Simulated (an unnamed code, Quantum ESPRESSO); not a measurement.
# Band offsets of the GaAs/ZnSe(110) superlattice, 5 + 5 layers, a = 5.63 Å, part 4 of 7

How do the band edges meet in the GaAs/ZnSe(110) superlattice, 5 + 5 layers, a = 5.63 Å?

Quantum ESPRESSO 7.5; plane-wave DFT, LDA, GBRV ultrasoft pseudopotentials; cross-check by the unnamed code with PAW datasets.

So far. Step 3 (SCF with pw.x of bulk GaAs): The run needed 9 iterations to bring the estimated error under 1e-07 Ry.

## 8. Bands along a path of bulk ZnSe

b.bands.in

```
&control
  prefix = 'b.bands'
  outdir = './out'
  pseudo_dir = './pseudo'
  calculation = 'bands'
/
&system
  ibrav = 0
  nat = 4
  ntyp = 2
  ecutwfc = 40
  ecutrho = 200
  occupations = 'smearing'
  smearing = 'fd'
  degauss = 0.002
  nbnd = 34
/
&electrons
  conv_thr = 1e-07
  mixing_beta = 0.5
  electron_maxstep = 120
/
ATOMIC_SPECIES
  Zn  65.3800  zn_lda_v1.uspp.F.UPF
  Se  78.9710  se_lda_v1.uspp.F.UPF
CELL_PARAMETERS angstrom
  5.63000000000000 0.00000000000000 0.00000000000000
  0.00000000000000 3.98101117808026 0.00000000000000
  0.00000000000000 0.00000000000000 3.98101117808026
ATOMIC_POSITIONS crystal
  Zn  0.000000000000 0.000000000000 0.000000000000
  Se  0.250000000000 0.500000000000 0.000000000000
  Zn  0.500000000000 0.500000000000 0.500000000000
  Se  0.750000000000 0.000000000000 0.500000000000
K_POINTS crystal_b
6
  0.0000000000 0.0000000000 0.0000000000 20
  1.0000000000 0.0000000000 0.0000000000 1
  0.0000000000 0.0000000000 0.0000000000 20
  0.5000000000 0.0000000000 0.5000000000 1
  0.0000000000 0.0000000000 0.0000000000 20
  0.0000000000 0.5000000000 0.5000000000 1
```

Launch:

```bash
$ cp -r out/b.save out/b.bands.save
$ cp out/b.xml out/b.bands.xml
$ OMP_NUM_THREADS=1 mpirun -n 4 pw.x -nk 4 -in b.bands.in > b.bands.out
```

The program printed:

```text
[banner, memory and clock lines left out]
Program PWSCF v.7.5 starts

          URL

     Atomic positions and unit cell read from directory:
     ./out/b.bands.save/

     Found identity + (  0.5000 -0.5000 -0.5000) symmetry
     This is a supercell, fractional translations are disabled
     Message from routine setup:
     using ibrav=0 with symmetry is DISCOURAGED, use correct ibrav instead

     G-vector sticks info

     bravais-lattice index     =            0
     lattice parameter (alat)  =      10.6392  a.u.
     unit-cell volume          =     602.1321 (a.u.)^3
     number of atoms/cell      =            4
     number of atomic types    =            2
     number of electrons       =        52.00
     number of Kohn-Sham states=           34
     kinetic-energy cutoff     =      40.0000  Ry
     charge density cutoff     =     200.0000  Ry
     Exchange-correlation= SLA  PZ   NOGX NOGC
                           (   1   1   0   0   0   0   0)

     celldm(1)=  10.639158  celldm(2)=   0.000000  celldm(3)=   0.000000
     celldm(4)=   0.000000  celldm(5)=   0.000000  celldm(6)=   0.000000

     crystal axes: (cart. coord. in units of alat)
               a(1) = (   1.000000   0.000000   0.000000 )
               a(2) = (   0.000000   0.707107   0.000000 )
               a(3) = (   0.000000   0.000000   0.707107 )

     reciprocal axes: (cart. coord. in units 2 pi/alat)
               b(1) = (  1.000000  0.000000  0.000000 )
               b(2) = (  0.000000  1.414214  0.000000 )
               b(3) = (  0.000000  0.000000  1.414214 )

     PseudoPot. # 1 for Zn read from file:
     ./pseudo/zn_lda_v1.uspp.F.UPF
     Pseudo is Ultrasoft, Zval = 20.0
     Generated by new atomic code, or converted to UPF format
     Using radial grid of  943 points,  6 beta functions with:
                l(1) =   0
                l(2) =   0
                l(3) =   1
                l(4) =   1
                l(5) =   2
                l(6) =   2
     Q(r) pseudized with  8 coefficients,  rinner =    1.100   1.100   1.100
                                                       1.100   1.100

     PseudoPot. # 2 for Se read from file:
     ./pseudo/se_lda_v1.uspp.F.UPF
     Pseudo is Ultrasoft + core correction, Zval =  6.0
     Generated by new atomic code, or converted to UPF format
     Using radial grid of  877 points,  6 beta functions with:
                l(1) =   0
                l(2) =   0
                l(3) =   1
                l(4) =   1
                l(5) =   2
                l(6) =   2
     Q(r) pseudized with  8 coefficients,  rinner =    1.300   1.300   1.300
                                                       1.300   1.300

     atomic species   valence    mass     pseudopotential
     Zn               20.00    65.38000     Zn( 1.00)
     Se                6.00    78.97100     Se( 1.00)

      8 Sym. Ops. (no inversion) found

   Cartesian axes

     site n.     atom                  positions (alat units)
         1        Zn     tau(   1) = (   0.0000000   0.0000000   0.0000000  )
         2        Se     tau(   2) = (   0.2500000   0.3535534   0.0000000  )
         3        Zn     tau(   3) = (   0.5000000   0.3535534   0.3535534  )
         4        Se     tau(   4) = (   0.7500000   0.0000000   0.3535534  )

     number of k points=    63  Fermi-Dirac smearing, width (Ry)=  0.0020
                       cart. coord. in units 2pi/alat
        k(    1) = (   0.0000000   0.0000000   0.0000000), wk =   0.0317460
        k(    2) = (   0.0500000   0.0000000   0.0000000), wk =   0.0317460
        k(    3) = (   0.1000000   0.0000000   0.0000000), wk =   0.0317460
        k(    4) = (   0.1500000   0.0000000   0.0000000), wk =   0.0317460
        k(    5) = (   0.2000000   0.0000000   0.0000000), wk =   0.0317460
        k(    6) = (   0.2500000   0.0000000   0.0000000), wk =   0.0317460
        k(    7) = (   0.3000000   0.0000000   0.0000000), wk =   0.0317460
        k(    8) = (   0.3500000   0.0000000   0.0000000), wk =   0.0317460
        k(    9) = (   0.4000000   0.0000000   0.0000000), wk =   0.0317460
        k(   10) = (   0.4500000   0.0000000   0.0000000), wk =   0.0317460
        k(   11) = (   0.5000000   0.0000000   0.0000000), wk =   0.0317460
        k(   12) = (   0.5500000   0.0000000   0.0000000), wk =   0.0317460
        k(   13) = (   0.6000000   0.0000000   0.0000000), wk =   0.0317460
        k(   14) = (   0.6500000   0.0000000   0.0000000), wk =   0.0317460
        k(   15) = (   0.7000000   0.0000000   0.0000000), wk =   0.0317460
        k(   16) = (   0.7500000   0.0000000   0.0000000), wk =   0.0317460
        k(   17) = (   0.8000000   0.0000000   0.0000000), wk =   0.0317460
        k(   18) = (   0.8500000   0.0000000   0.0000000), wk =   0.0317460
        k(   19) = (   0.9000000   0.0000000   0.0000000), wk =   0.0317460
        k(   20) = (   0.9500000   0.0000000   0.0000000), wk =   0.0317460
        k(   21) = (   1.0000000   0.0000000   0.0000000), wk =   0.0317460
        k(   22) = (   0.0000000   0.0000000   0.0000000), wk =   0.0317460
        k(   23) = (   0.0250000   0.0000000   0.0353553), wk =   0.0317460
        k(   24) = (   0.0500000   0.0000000   0.0707107), wk =   0.0317460
        k(   25) = (   0.0750000   0.0000000   0.1060660), wk =   0.0317460
        k(   26) = (   0.1000000   0.0000000   0.1414214), wk =   0.0317460
        k(   27) = (   0.1250000   0.0000000   0.1767767), wk =   0.0317460
        k(   28) = (   0.1500000   0.0000000   0.2121320), wk =   0.0317460
        k(   29) = (   0.1750000   0.0000000   0.2474874), wk =   0.0317460
        k(   30) = (   0.2000000   0.0000000   0.2828427), wk =   0.0317460
        k(   31) = (   0.2250000   0.0000000   0.3181981), wk =   0.0317460
        k(   32) = (   0.2500000   0.0000000   0.3535534), wk =   0.0317460
        k(   33) = (   0.2750000   0.0000000   0.3889087), wk =   0.0317460
        k(   34) = (   0.3000000   0.0000000   0.4242641), wk =   0.0317460
        k(   35) = (   0.3250000   0.0000000   0.4596194), wk =   0.0317460
        k(   36) = (   0.3500000   0.0000000   0.4949747), wk =   0.0317460
        k(   37) = (   0.3750000   0.0000000   0.5303301), wk =   0.0317460
        k(   38) = (   0.4000000   0.0000000   0.5656854), wk =   0.0317460
        k(   39) = (   0.4250000   0.0000000   0.6010408), wk =   0.0317460
        k(   40) = (   0.4500000   0.0000000   0.6363961), wk =   0.0317460
        k(   41) = (   0.4750000   0.0000000   0.6717514), wk =   0.0317460
        k(   42) = (   0.5000000   0.0000000   0.7071068), wk =   0.0317460
        k(   43) = (   0.0000000   0.0000000   0.0000000), wk =   0.0317460
[...]
14.6942  14.6942

          k = 0.0000 0.0000 0.0000 (  2541 PWs)   bands (ev):

  -118.2058-118.2058 -72.8375 -72.8374 -72.8374 -72.8373 -72.8373 -72.8373
    -7.1572  -6.0479  -0.4285  -0.4285  -0.4285  -0.4059  -0.1675  -0.1675
    -0.0474  -0.0473   0.0032   0.1362   1.3788   4.0201   4.0201   6.3002
     6.3003   6.3003   7.4039   9.0630   9.6163  11.9987  11.9987  11.9987
    16.0013  16.9401

          k = 0.0000 0.0354 0.0354 (  2549 PWs)   bands (ev):

  -118.2058-118.2058 -72.8375 -72.8374 -72.8374 -72.8373 -72.8373 -72.8373
    -7.1514  -6.0477  -0.4290  -0.4273  -0.4272  -0.4035  -0.1691  -0.1669
    -0.0479  -0.0471   0.0025   0.1397   1.3801   4.0038   4.0056   6.1764
     6.2796   6.2797   7.5339   9.1036   9.6549  11.9563  12.0288  12.0289
    16.0638  16.8491

          k = 0.0000 0.0707 0.0707 (  2561 PWs)   bands (ev):

  -118.2058-118.2058 -72.8375 -72.8374 -72.8374 -72.8373 -72.8373 -72.8373
    -7.1342  -6.0474  -0.4305  -0.4235  -0.4235  -0.3965  -0.1736  -0.1650
    -0.0495  -0.0461   0.0002   0.1497   1.3838   3.9572   3.9642   5.9014
     6.2194   6.2196   7.8263   9.2233   9.7682  11.8371  12.1178  12.1178
    16.2387  16.6203

          k = 0.0000 0.1061 0.1061 (  2575 PWs)   bands (ev):

  -118.2058-118.2058 -72.8375 -72.8374 -72.8374 -72.8373 -72.8373 -72.8373
    -7.1057  -6.0468  -0.4328  -0.4173  -0.4173  -0.3856  -0.1802  -0.1616
    -0.0521  -0.0446  -0.0036   0.1649   1.3899   3.8860   3.9015   5.5767
     6.1240   6.1241   8.1777   9.4162   9.9501  11.6600  12.2613  12.2613
    16.3053  16.4373

          k = 0.0000 0.1414 0.1414 (  2593 PWs)   bands (ev):

  -118.2058-118.2058 -72.8375 -72.8374 -72.8374 -72.8373 -72.8373 -72.8373
    -7.0665  -6.0460  -0.4357  -0.4087  -0.4087  -0.3718  -0.1878  -0.1565
    -0.0555  -0.0425  -0.0092   0.1835   1.3980   3.7987   3.8255   5.2385
     5.9993   5.9994   8.5476   9.6740  10.1910  11.4458  12.4533  12.4533
    15.9319  16.0274

          k = 0.0000 0.1768 0.1768 (  2589 PWs)   bands (ev):

  -118.2058-118.2058 -72.8375 -72.8374 -72.8374 -72.8373 -72.8373 -72.8373
    -7.0170  -6.0452  -0.4388  -0.3977  -0.3977  -0.3567  -0.1956  -0.1493
    -0.0596  -0.0400  -0.0165   0.2038   1.4076   3.7044   3.7444   4.8996
     5.8521   5.8522   8.9167   9.9870  10.4797  11.2120  12.6870  12.6870
    15.4469  15.5206

          k = 0.0000 0.2121 0.2121 (  2587 PWs)   bands (ev):

  -118.2058-118.2058 -72.8375 -72.8374 -72.8374 -72.8373 -72.8373 -72.8373
    -6.9581  -6.0444  -0.4420  -0.3846  -0.3846  -0.3418  -0.2027  -0.1398
    -0.0640  -0.0369  -0.0257   0.2237   1.4179   3.6124   3.6664   4.5649
     5.6891   5.6893   9.2704  10.3445  10.8023  10.9713  12.9558  12.9558
    14.8622  15.0908

          k = 0.0000 0.2475 0.2475 (  2581 PWs)   bands (ev):

  -118.2058-118.2058 -72.8375 -72.8374 -72.8374 -72.8373 -72.8373 -72.8373
    -6.8908  -6.0436  -0.4446  -0.3695  -0.3695  -0.3288  -0.2087  -0.1277
    -0.0685  -0.0370  -0.0336   0.2416   1.4278   3.5309   3.5982   4.2372
     5.5165   5.5167   9.5928  10.7325  10.7331  11.1408  13.2537  13.2537
    14.2936  14.6651

          k = 0.0000 0.2828 0.2828 (  2581 PWs)   bands (ev):

  -118.2058-118.2058 -72.8375 -72.8374 -72.8374 -72.8374 -72.8374 -72.8373
    -6.8163  -6.0430  -0.4463  -0.3525  -0.3525  -0.3188  -0.2132  -0.1134
    -0.0723  -0.0502  -0.0299   0.2556   1.4363   3.4671   3.5455   3.9176
     5.3396   5.3397   9.8654  10.5015  11.1305  11.4664  13.5757  13.5757
    13.7665  14.2751

          k = 0.0000 0.3182 0.3182 (  2569 PWs)   bands (ev):

  -118.2058-118.2058 -72.8375 -72.8374 -72.8374 -72.8374 -72.8374 -72.8373
    -6.7359  -6.0427  -0.4468  -0.3341  -0.3340  -0.3126  -0.2160  -0.0976
    -0.0750  -0.0650  -0.0260   0.2647   1.4419   3.4265   3.5123   3.6073
     5.1628   5.1630  10.0688  10.2826  11.4828  11.7258  13.3361  13.9174
    13.9174  13.9763

          k = 0.0000 0.3536 0.3536 (  2555 PWs)   bands (ev):

  -118.2058-118.2058 -72.8375 -72.8374 -72.8374 -72.8374 -72.8374 -72.8373
    -6.6513  -6.0425  -0.4457  -0.3144  -0.3144  -0.3105  -0.2170  -0.0822
    -0.0800  -0.0756  -0.0221   0.2678   1.4439   3.3070   3.4125   3.5009
     4.9901   4.9902  10.0761  10.1915  11.6463  11.8312  13.1465  13.8577
    14.2753  14.2753

          k = 0.0000 0.3889 0.3889 (  2553 PWs)   bands (ev):

  -118.2058-118.2058 -72.8375 -72.8375 -72.8374 -72.8374 -72.8374 -72.8373
    -6.5644  -6.0427  -0.4429  -0.3126  -0.2940  -0.2939  -0.2160  -0.0976
    -0.0731  -0.0650  -0.0181   0.2646   1.4419   3.0178   3.4265   3.5123
     4.8247   4.8248   9.8886  10.2283  11.4828  11.7258  13.3361  13.9764
    14.5373  14.6463

          k = 0.0000 0.4243 0.4243 (  2557 PWs)   bands (ev):

  -118.2058-118.2058 -72.8375 -72.8374 -72.8374 -72.8374 -72.8374 -72.8373
    -6.4773  -6.0430  -0.4385  -0.3188  -0.2732  -0.2732  -0.2132  -0.1134
    -0.0663  -0.0502  -0.0143   0.2556   1.4363   2.7410   3.4671   3.5455
     4.6693   4.6694   9.7183  10.1968  11.1305  11.4664  13.7665  14.2751
    14.7406  15.0275

          k = 0.0000 0.4596 0.4596 (  2561 PWs)   bands (ev):

  -118.2058-118.2058 -72.8375 -72.8375 -72.8374 -72.8374 -72.8374 -72.8374
    -6.3921  -6.0436  -0.4329  -0.3288  -0.2527  -0.2527  -0.2087  -0.1277
    -0.0539  -0.0370  -0.0106   0.2415   1.4279   2.4784   3.5309   3.5983
     4.5264   4.5265   9.5665  10.1194  10.7331  11.1407  14.2935  14.6651
    15.0238  15.4158

          k = 0.0000 0.4950 0.4950 (  2563 PWs)   bands (ev):

  -118.2058-118.2058 -72.8375 -72.8375 -72.8374 -72.8374 -72.8374 -72.8374
    -6.3113  -6.0444  -0.4267  -0.3418  -0.2331  -0.2330  -0.2027  -0.1398
    -0.0347  -0.0258  -0.0072   0.2237   1.4179   2.2322   3.6123   3.6664
     4.3981   4.3982   9.4340  10.0188  10.3445  10.8022  14.8622  15.0909
    15.3585  15.8074

          k = 0.0000 0.5303 0.5303 (  2572 PWs)   bands (ev):

  -118.2058-118.2058 -72.8375 -72.8375 -72.8374 -72.8374 -72.8374 -72.8374
    -6.2374  -6.0452  -0.4206  -0.3567  -0.2149  -0.2149  -0.1956  -0.1493
    -0.0165  -0.0081  -0.0042   0.2038   1.4076   2.0058   3.7043   3.7444
     4.2862   4.2863   9.3212   9.9128   9.9870  10.4796  15.4469  15.5206
    15.7180  16.1968

          k = 0.0000 0.5657 0.5657 (  2584 PWs)   bands (ev):

  -118.2058-118.2058 -72.8375 -72.8375 -72.8374 -72.8374 -72.8374 -72.8374
    -6.1729  -6.0460  -0.4153  -0.3718  -0.1989  -0.1989  -0.1878  -0.1565
    -0.0092  -0.0016   0.0252   0.1835   1.3981   1.8033   3.7986   3.8255
     4.1923   4.1924   9.2286   9.6740   9.8139  10.1910  15.9320  16.0273
    16.0773  16.5752

          k = 0.0000 0.6010 0.6010 (  2566 PWs)   bands (ev):

  -118.2058-118.2058 -72.8375 -72.8375 -72.8374 -72.8374 -72.8374 -72.8374
    -6.1198  -6.0468  -0.4111  -0.3855  -0.1856  -0.1856  -0.1802  -0.1616
    -0.0037   0.0004   0.0626   0.1648   1.3900   1.6308   3.8859   3.9015
     4.1178   4.1179   9.1563   9.4162   9.7306   9.9501  16.3053  16.4103
    16.5772  16.9281

          k = 0.0000 0.6364 0.6364 (  2560 PWs)   bands (ev):

  -118.2058-118.2058 -72.8375 -72.8375 -72.8374 -72.8374 -72.8374 -72.8374
    -6.0804  -6.0474  -0.4081  -0.3965  -0.1757  -0.1757  -0.1736  -0.1650
     0.0002   0.0019   0.0988   0.1497   1.3839   1.4962   3.9571   3.9642
     4.0637   4.0638   9.1045   9.2233   9.6680   9.7682  16.6203  16.6870
    17.0550  17.2304

          k = 0.0000 0.6718 0.6718 (  2576 PWs)   bands (ev):

  -118.2058-118.2058 -72.8375 -72.8375 -72.8374 -72.8374 -72.8374 -72.8374
    -6.0561  -6.0478  -0.4064  -0.4035  -0.1696  -0.1696  -0.1691  -0.1669
     0.0024   0.0029   0.1260   0.1397   1.3801   1.4092   4.0037   4.0056
     4.0310   4.0311   9.0734   9.1037   9.6294   9.6549  16.8492  16.8737
    17.3957  17.4436

          k = 0.0000 0.7071 0.7071 (  2596 PWs)   bands (ev):

  -118.2058-118.2058 -72.8375 -72.8375 -72.8374 -72.8374 -72.8374 -72.8374
    -6.0479  -6.0479  -0.4059  -0.4059  -0.1675  -0.1675  -0.1675  -0.1675
     0.0032   0.0032   0.1362   0.1362   1.3789   1.3789   4.0200   4.0200
     4.0201   4.0201   9.0631   9.0631   9.6163   9.6163  16.9402  16.9402
    17.5221  17.5222

     XML data file, pseudopotentials, collected wavefunctions

```

This step gave:

- valence top, on the run's zero: 6.300 eV
- conduction bottom, on the run's zero: 7.404 eV
- gap by band count: 1.104 eV

Band numbers count within the set of bands kept for display; the cell holds two formula units, so the X point along 001 folds onto the zone centre. The electronic bands at the labelled points (eV, zero at the Fermi level, which the smearing puts inside the gap; v1 is the highest filled band, c1 the lowest empty one):

| point | v4 | v3 | v2 | v1 | c1 | c2 | c3 | c4 |
| --- | --- | --- | --- | --- | --- | --- | --- | --- |
| L | -1.48 | -1.48 | -1.48 | -1.48 | 1.80 | 1.80 | 5.71 | 5.71 |
| Γ | -2.86 | -0.58 | -0.58 | -0.58 | 0.53 | 2.19 | 2.74 | 5.12 |
| X | -2.86 | -2.86 | -2.86 | -2.86 | 2.19 | 2.19 | 2.74 | 2.74 |

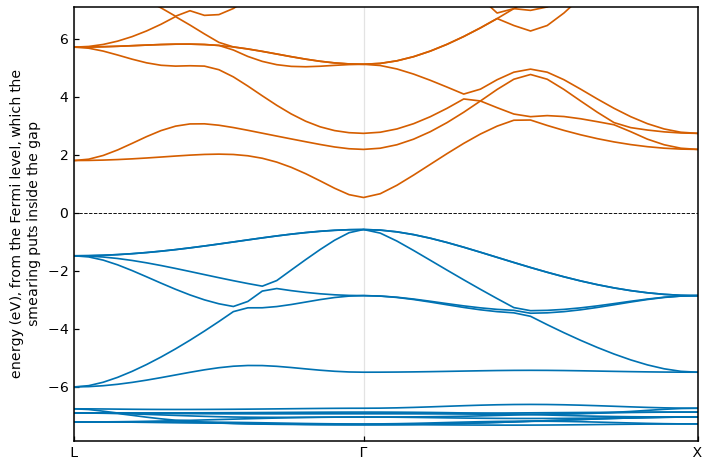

Electronic bands along the path; lines of filled and empty bands in two colours.

## 9. Potential by pp.x of bulk ZnSe

b.pot.in

```
&inputpp
  prefix = 'b'
  outdir = './out'
  filplot = 'b.pot.dat'
  plot_num = 11
/
```

Launch:

```bash
$ OMP_NUM_THREADS=1 mpirun -n 4 pp.x -in b.pot.in > b.pot.out
```

## 10. Macroscopic average of bulk ZnSe

b.avg.in

```
1
b.pot.dat
1.0
40
3
7.5230208256
```

Launch:

```bash
$ OMP_NUM_THREADS=1 average.x < b.avg.in > b.avg.out
```

This step gave:

| Property | Result |
| --- | --- |
| average.x's running mean over the crystal, on the run's own zero | 2.844 eV |
| mean potential by an exact Fourier window over the crystal, on the run's own zero | 2.844 eV |

[end of part 4 of 7]

[Logs are printed without paths, hosts, clocks, repeated set-up lines and the standing remarks that a program may print on its own settings, such as how far it seeks lower states.]

[Hosts, paths, dates, database ids (printed as entryN), source tags and the programs' standing remarks are cut or masked in the printed files.]

[Maps of the electrostatic potential energy from the unnamed code leave out the sawtooth potential of an applied field or a dipole correction, so their vacuum need not be flat; planar profiles and work functions include it.]
